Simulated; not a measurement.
## Electronic structure of CmBi in real space

The calculation's input:

```
crystal:
  lattice:
    - [0.0, 3.222917702, 3.222917702]
    - [3.222917702, 0.0, 3.222917702]
    - [3.222917702, 3.222917702, 0.0]
  atoms:
    - { symbol: Cm, position: [0.4968972214, 0.5031027786, 0.5031027786], spin: 7.6 }
    - { symbol: Bi, position: [0.0, 0.0, 0.0] }
basis:
  ecutwfc: 500
  ecutrho_ratio: 4
kpoints:
  mp_grid: { grid: [10, 10, 10] }
hamiltonian:
  xc: r2scan
scf:
  occupations: { method: gaussian, width: 0.05 }
output:
  forces: true
  stress: true
  eigenvalues: true
  populations: true
  write_density: true
  write_potential: true
  elf: true
  volumetric_format: npy
magnetization:
  spin_polarized: true
checkpoint:
  read: start.run
  write: ck
  compress: false
  write_wavefunctions: false
  write_every: 100000
```

Run with:

```sh
dft run input.yaml --threads 2 --pin off --max-ram 2662MiB --backend cpu --events-out ev --progress --plain --runs-dir out
```

Below, planes, directions and counts refer to the conventional cell (a = 4.56 Å, b = 4.56 Å, c = 6.45 Å, α = 90.00°, β = 90.00°, γ = 90.00°).

Space group I4mm; started from the rocksalt prototype; changed on purpose from its base cell (atom 1 (Cm) moved 0.02 A along x); the SCF solution may not be the lowest one; no Hubbard U on the f states and no spin–orbit coupling; spin-polarised.

Theory: DFT r2SCAN, scalar-relativistic, plane waves, PAW.

The density is the valence pseudo-density of a PAW calculation; it isn't the true density close to the nuclei.

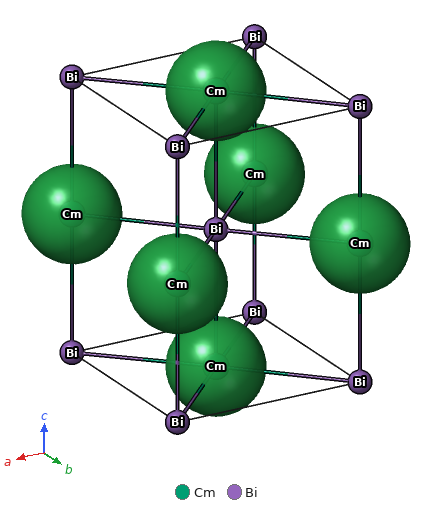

Figure 1. Isosurfaces of the spin density (up minus down) at +0.15 (green) and −0.15 e/Å³ (red), seen at an oblique angle. Sticks mark near contacts.

### Describe the spin distribution.

The largest spin moments sit on Cm: +6.9 μB (×2) in one cell of 4 atoms, with smaller moments on Bi (up to −0.11 μB): parallel main moments, as the calculation's own cell holds one site of this kind. The cell of the calculation (2 atoms) carries 7.0 μB of net spin moment. Only one sign reaches the isovalue.

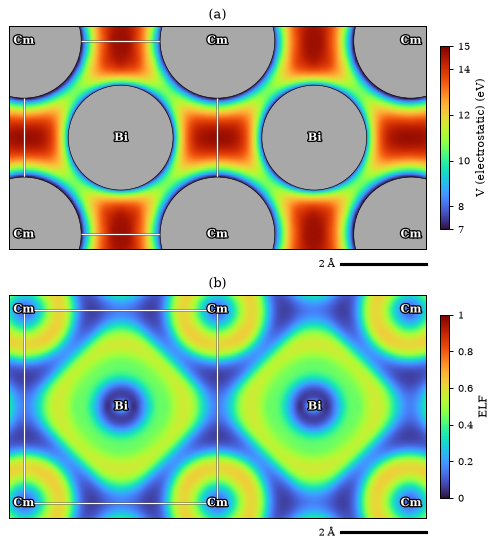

Figure 2. (a) electrostatic potential energy of an electron; (b) electron localisation function on the (001) plane of the conventional cell. Grey discs cover the atomic cores in the potential map.

### Interpret the plot.

The section cuts through Cm and Bi sites.
Cm–Bi (3.22 Å): the ELF is about 0.35 at the midpoint; no localised pair shows between them.
The features right at Cm lie inside the PAW spheres, where the map follows smoothed inner orbitals and isn't to be read closely.
Outside the cores the potential energy rises away from the atoms and is highest about 2.2 Å from the nearest atoms; its zero is arbitrary.

Timing: a run of the r2SCAN single point behind this (2 atoms in its input) took 92 s of wall time on 2 threads (processor not recorded). The program was a development build.
